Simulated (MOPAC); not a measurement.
Frequency calculation, with input and output: SiH₃F (part 1 of 2)

- system: SiH₃F
- method: PM6-D3, closed shell, dispersion D3 (MOPAC 23.2.5)

The geometry was optimised with PM6-D3.

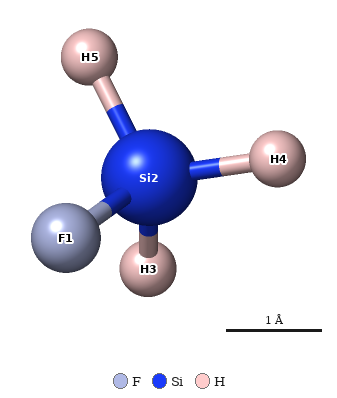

Fig. 1: The structure (ball-and-stick view, seen at a tilt; atoms are numbered from 1 in the order of the input). Bond lengths as drawn: F–Si 1.60 Å and H–Si 1.46 Å.

**Input file (fh3si.mop)**
```
PM6-D3 THERMO FORCE AUX(PRECISION=6) THREADS=1
job FH3Si

F     -1.263682 1     0.179747 1     0.852838 1
Si     0.050184 1    -0.011154 1    -0.042674 1
H     -0.398198 1    -0.186502 1    -1.424558 1
H      0.740655 1    -1.198582 1     0.461989 1
H      0.856075 1     1.199381 1     0.120279 1
```

Run on 1 thread of Arm Neoverse N1, 98 GiB of memory available, shared host.

Run as:
```bash
mopac fh3si.mop
```

**Output**
```
MOPAC v23.2.5
PM6-D3 CALCULATION RESULTS

 *  PM6-D3     - CORRECT DISPERSION USING D3 METHOD
 *  FORCE      - FORCE CALCULATION SPECIFIED
 *  THREADS=1  - MULTI-THREADING NOT USED
 *  AUX        - OUTPUT AUXILIARY INFORMATION
 *  THERMO     - THERMODYNAMIC QUANTITIES TO BE CALCULATED
PM6-D3 THERMO FORCE AUX(PRECISION=6) THREADS=1
 job FH3Si

   ATOM   CHEMICAL          X               Y               Z
  NUMBER   SYMBOL      (ANGSTROMS)     (ANGSTROMS)     (ANGSTROMS)

     1       F         -1.26368200  *   0.17974700  *   0.85283800  *
     2      Si          0.05018400  *  -0.01115400  *  -0.04267400  *
     3       H         -0.39819800  *  -0.18650200  *  -1.42455800  *
     4       H          0.74065500  *  -1.19858200  *   0.46198900  *
     5       H          0.85607500  *   1.19938100  *   0.12027900  *

          CARTESIAN COORDINATES

    NO.       ATOM           X           Y           Z

     1         F         -1.2637      0.1797      0.8528
     2        Si          0.0502     -0.0112     -0.0427
     3         H         -0.3982     -0.1865     -1.4246
     4         H          0.7407     -1.1986      0.4620
     5         H          0.8561      1.1994      0.1203

           Empirical Formula: H3 F Si  =     5 atoms

      MOLECULAR POINT GROUP   :   C3v

      RHF CALCULATION, NO. OF DOUBLY OCCUPIED LEVELS = 7

          HEAT OF FORMATION =     -87.863871 KCALS/MOLE

          CARTESIAN COORDINATE DERIVATIVES

   NUMBER  ATOM         X            Y            Z

     1       F      0.001948     0.000201     0.001804
     2      Si     -0.002109     0.002940    -0.000734
     3       H     -0.000736    -0.000917    -0.000095
     4       H      0.001828    -0.001339    -0.001108
     5       H     -0.000931    -0.000885     0.000133

 DIPOLE           X         Y         Z       TOTAL
 POINT-CHG.     2.636     0.000     0.000     2.636
 HYBRID        -1.101     0.000    -0.000     1.101
 SUM            1.535     0.000    -0.000     1.535

          GRADIENT NORM =   0.00549

          MOLECULAR WEIGHT =   50.11

          ROTATIONAL CONSTANTS IN CM(-1)

          A =    2.84430157   B =    0.47766131   C =    0.47766068

           PRINCIPAL MOMENTS OF INERTIA IN UNITS OF 10**(-40)*GRAM-CM**2

          A =        9.8417   B =       58.6038   C =       58.6038

          ORIENTATION OF MOLECULE IN FORCE CALCULATION

    NO.       ATOM         X         Y         Z

     1          F      -1.0199    0.0000   -0.0000
     2         Si       0.5815    0.0000   -0.0000
     3          H       1.0073    1.4000   -0.0000
     4          H       1.0073   -0.7000   -1.2125
     5          H       1.0072   -0.7000    1.2125

    FIRST DERIVATIVES WILL BE USED IN THE CALCULATION OF SECOND DERIVATIVES

          ESTIMATED TIME TO COMPLETE CALCULATION =        0.23 SECONDS

    FOR POINT-GROUP C3v  THERE ARE   6 UNIQUE SYMMETRY FUNCTIONS.

 STEP:   1 TIME =     0.01 SECS, INTEGRAL =      0.01 TIME LEFT: 172799.98
 STEP:   2 TIME =     0.00 SECS, INTEGRAL =      0.01 TIME LEFT: 172799.98
 STEP:   3 TIME =     0.01 SECS, INTEGRAL =      0.02 TIME LEFT: 172799.98
 STEP:   4 TIME =     0.00 SECS, INTEGRAL =      0.02 TIME LEFT: 172799.98
 STEP:   5 TIME =     0.01 SECS, INTEGRAL =      0.02 TIME LEFT: 172799.97
 STEP:   6 TIME =     0.00 SECS, INTEGRAL =      0.02 TIME LEFT: 172799.97
 STEP:   7 TIME =     0.01 SECS, INTEGRAL =      0.03 TIME LEFT: 172799.96
 STEP:   8 TIME =     0.00 SECS, INTEGRAL =      0.03 TIME LEFT: 172799.96
 STEP:   9 TIME =     0.01 SECS, INTEGRAL =      0.04 TIME LEFT: 172799.95
 STEP:  10                       INTEGRAL =      0.04 TIME LEFT: 172799.95
 STEP:  11                       INTEGRAL =      0.04 TIME LEFT: 172799.95
 STEP:  12                       INTEGRAL =      0.04 TIME LEFT: 172799.95
 STEP:  13                       INTEGRAL =      0.04 TIME LEFT: 172799.95
 STEP:  14                       INTEGRAL =      0.04 TIME LEFT: 172799.95
 STEP:  15                       INTEGRAL =      0.04 TIME LEFT: 172799.95

(To convert to Hartree/Bohr^2, multiply by (10^(-21) x N x a0^2)/(4.184 x 627.51) =  0.0642)

           FORCE MATRIX IN MILLIDYNES/ANGSTROM

                  F  1      Si  2       H  3       H  4       H  5
 ------------------------------------------------------------------
     F    1   3.457622
    Si    2   3.465107   8.498123
     H    3   0.192604   2.656071   2.680450
     H    4   0.192736   2.656590   0.184719   2.680450
     H    5   0.192618   2.656548   0.184776   0.184776   2.680450

          HEAT OF FORMATION =     -87.863871 KCALS/MOLE

          ZERO POINT ENERGY      15.923 KCAL/MOL

           NORMAL COORDINATE ANALYSIS (Total motion = 1 Angstrom)

   Root No.       1         2         3         4         5         6         7         8

                 1 E       1 E       1 A1      2 E       2 E       2 A1      3 A1      3 E

                 621.4     621.4     691.6     902.8     902.8     955.5    2143.0    2149.9

           1   -0.0000   -0.0000    0.1959   -0.0000    0.0000    0.0204    0.0015   -0.0000
           2   -0.0347    0.0025   -0.0000    0.0020    0.0018    0.0000   -0.0000   -0.0004
           3   -0.0024   -0.0371    0.0000   -0.0018    0.0020   -0.0000   -0.0000    0.0001
           4    0.0000    0.0000   -0.1078    0.0000   -0.0000   -0.0450   -0.0122   -0.0000
           5    0.0327   -0.0024    0.0000   -0.0185   -0.0167   -0.0000    0.0000   -0.0246
           6    0.0022    0.0349   -0.0000    0.0164   -0.0189    0.0000    0.0000    0.0093
           7    0.4467   -0.0327   -0.2300    0.0682    0.0614    0.2900    0.1040    0.1456
           8   -0.1086    0.0080    0.0314   -0.0376   -0.0338   -0.1138    0.3119    0.4643
           9   -0.0043   -0.0671   -0.0000   -0.3153    0.3632   -0.0000   -0.0000    0.0010
          10   -0.2499   -0.3967   -0.2300    0.0181   -0.0908    0.2900    0.1040   -0.0251
          11   -0.0756   -0.0157   -0.0157    0.4091    0.0584    0.0569   -0.1559    0.0375
          12   -0.0265   -0.1023   -0.0272   -0.2247   -0.0914    0.0985   -0.2701    0.0707
          13   -0.1968    0.4294   -0.2300   -0.0863    0.0295    0.2900    0.1040   -0.1206
          14   -0.0729    0.0266   -0.0157    0.1073    0.4060    0.0569   -0.1559    0.1906
          15    0.0132   -0.1052    0.0272    0.1168    0.2157   -0.0985    0.2701   -0.3338

   Root No.       9

                 3 E

                2149.9

           1   -0.0000
           2   -0.0001
           3   -0.0003
           4   -0.0000
           5   -0.0088
           6   -0.0233
           7    0.0523
           8    0.1668
           9   -0.0026
          10   -0.1458
          11    0.2329
          12    0.4025
          13    0.0935
          14   -0.1509
          15    0.2572

           MASS-WEIGHTED COORDINATE ANALYSIS (NORMAL COORDINATES)

   Root No.       1         2         3         4         5         6         7         8

                 1 E       1 E       1 A1      2 E       2 E       2 A1      3 A1      3 E

                 621.4     621.4     691.6     902.8     902.8     955.5    2143.0    2149.9

           1   -0.0000   -0.0000    0.7737   -0.0000    0.0000    0.1488    0.0116   -0.0000
           2   -0.2453    0.0179   -0.0000    0.0143    0.0126    0.0000   -0.0000   -0.0024
           3   -0.0179   -0.2452    0.0000   -0.0126    0.0143   -0.0000   -0.0000    0.0009
           4    0.0000    0.0000   -0.5175    0.0000   -0.0000   -0.3988   -0.1127   -0.0000
           5    0.2810   -0.0205    0.0000   -0.1603   -0.1414   -0.0000    0.0000   -0.1986
           6    0.0205    0.2810   -0.0000    0.1414   -0.1603    0.0000    0.0000    0.0768
           7    0.7271   -0.0531   -0.2091    0.1118    0.0985    0.4863    0.1815    0.2227
           8   -0.1768    0.0129    0.0286   -0.0615   -0.0542   -0.1908    0.5442    0.7100
           9   -0.0075   -0.1023   -0.0000   -0.5152    0.5844   -0.0000   -0.0000    0.0016
          10   -0.4095   -0.6031   -0.2091    0.0295   -0.1461    0.4863    0.1815   -0.0368
          11   -0.1233   -0.0235   -0.0143    0.6695    0.0932    0.0954   -0.2721    0.0548
          12   -0.0438   -0.1558   -0.0247   -0.3678   -0.1466    0.1653   -0.4712    0.1037
          13   -0.3176    0.6562   -0.2091   -0.1412    0.0475    0.4863    0.1815   -0.1859
          14   -0.1185    0.0411   -0.0143    0.1764    0.6526    0.0954   -0.2721    0.2939
          15    0.0207   -0.1605    0.0247    0.1916    0.3466   -0.1653    0.4713   -0.5147

   Root No.       9

                 3 E

                2149.9

           1   -0.0000
           2   -0.0009
           3   -0.0024
           4   -0.0000
           5   -0.0768
           6   -0.1986
           7    0.0861
           8    0.2745
           9   -0.0042
          10   -0.2359
          11    0.3767
          12    0.6510
          13    0.1498
          14   -0.2418
          15    0.4119

          DESCRIPTION OF VIBRATIONS

 VIBRATION          2    1E          ATOM PAIR     ENERGY CONTRIBUTION    RADIAL
 FREQUENCY           621.45         Si2 -- H 5         +47.5% ( 83.0%)      6.6%
 TRANSITION DIPOLE   0.5981         Si2 -- H 4         +41.1% ( 77.2%)      6.4%
 TRAVEL (Ang.)       0.4216         Si2 -- H 3          +6.6% ( 31.0%)      0.2%
 REDUCED MASS        0.6104         F 1 -- Si2          +4.9% ( 26.5%)      0.0%
 EFFECTIVE MASS      3.3324
 FORCE CONSTANT      0.1389

 VIBRATION          3    1A1         ATOM PAIR     ENERGY CONTRIBUTION    RADIAL
 FREQUENCY           691.60         F 1 -- Si2         +67.6% ( 99.6%)    100.0%
 TRANSITION DIPOLE   1.5617         Si2 -- H 4         +10.8% ( 39.8%)     14.3%
 TRAVEL (Ang.)       0.1051         Si2 -- H 3         +10.8% ( 39.8%)     14.3%
 REDUCED MASS        8.8264         Si2 -- H 5         +10.8% ( 39.8%)     14.3%
 EFFECTIVE MASS     21.1708
 FORCE CONSTANT      2.4874

 VIBRATION          5    2E          ATOM PAIR     ENERGY CONTRIBUTION    RADIAL
 FREQUENCY           902.78         Si2 -- H 5         +56.3% ( 63.5%)      0.3%
 TRANSITION DIPOLE   0.8699         Si2 -- H 3         +36.3% ( 51.0%)      2.2%
 TRAVEL (Ang.)       0.3902         Si2 -- H 4          +5.2% ( 19.3%)     36.0%
 REDUCED MASS        0.4907         F 1 -- Si2          +2.2% ( 12.6%)      0.0%
 EFFECTIVE MASS      1.6948
 FORCE CONSTANT      0.2356

 VIBRATION          6    2A1         ATOM PAIR     ENERGY CONTRIBUTION    RADIAL
 FREQUENCY           955.46         Si2 -- H 3         +29.8% ( 52.1%)      0.7%
 TRANSITION DIPOLE   1.5592         Si2 -- H 5         +29.8% ( 52.1%)      0.7%
 TRAVEL (Ang.)       0.2733         Si2 -- H 4         +29.8% ( 52.1%)      0.7%
 REDUCED MASS        0.9449         F 1 -- Si2         +10.7% ( 31.3%)    100.0%
 EFFECTIVE MASS      4.1503
 FORCE CONSTANT      0.5083

 VIBRATION          7    3A1         ATOM PAIR     ENERGY CONTRIBUTION    RADIAL
 FREQUENCY          2143.01         Si2 -- H 3         +33.3% ( 57.3%)     96.0%
 TRANSITION DIPOLE   0.0487         Si2 -- H 4         +33.3% ( 57.3%)     96.0%
 TRAVEL (Ang.)       0.3079         Si2 -- H 5         +33.3% ( 57.3%)     96.0%
 REDUCED MASS        0.3319         F 1 -- Si2          +0.1% (  3.3%)    100.0%
 EFFECTIVE MASS      1.1373
 FORCE CONSTANT      0.8981

 VIBRATION          9    3E          ATOM PAIR     ENERGY CONTRIBUTION    RADIAL
 FREQUENCY          2149.93         Si2 -- H 4         +64.7% ( 81.1%)     99.6%
 TRANSITION DIPOLE   0.2364         Si2 -- H 5         +26.2% ( 51.6%)     93.5%
 TRAVEL (Ang.)       0.2463         Si2 -- H 3          +8.8% ( 30.0%)     77.4%
 REDUCED MASS        0.5170         F 1 -- Si2          +0.3% (  5.2%)      0.0%
 EFFECTIVE MASS      1.4490
 FORCE CONSTANT      1.4079

      SYMMETRY NUMBER FOR POINT-GROUP C3v =  3

          SYSTEM IS A GROUND STATE

 job FH3Si

          MOLECULE IS NOT LINEAR

          THERE ARE  9 GENUINE VIBRATIONS IN THIS SYSTEM
          THIS THERMODYNAMICS CALCULATION IS LIMITED TO
          MOLECULES WHICH HAVE NO INTERNAL ROTATIONS
```

Cost: the MOPAC run behind this (5 atoms in its input) took 0.08 s (wall time) on one thread of Arm Neoverse N1. The machine was shared, so the time is rough.
